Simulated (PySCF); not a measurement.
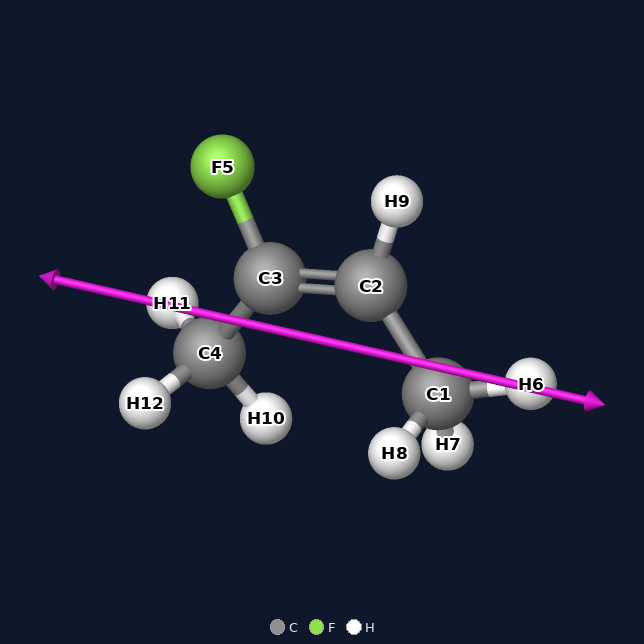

The double arrow shows the direction of the transition dipole to excited singlet state 2 (its length means nothing). Geometry: a frame of a GFN2-xTB molecular-dynamics simulation, not a minimum. Level of theory: TDDFT PBE0/def2-SVPD, vertical, gas phase, core orbitals frozen in the response (PySCF 2.14.0).

Question: Where does the transition lie, and how strong is it?

Answer: 6.91 eV (179 nm), oscillator strength 0.23, of mixed character, with the largest part HOMO → LUMO (weight 0.46); transition dipole 2.99 D.

The TDDFT PBE0/def2-SVPD run behind this (12 atoms in its input) took 15 s of wall time on one thread of Intel Xeon Platinum 8488C, with a peak memory of 0.68 GiB. The host was shared with other jobs, which can slow a run.
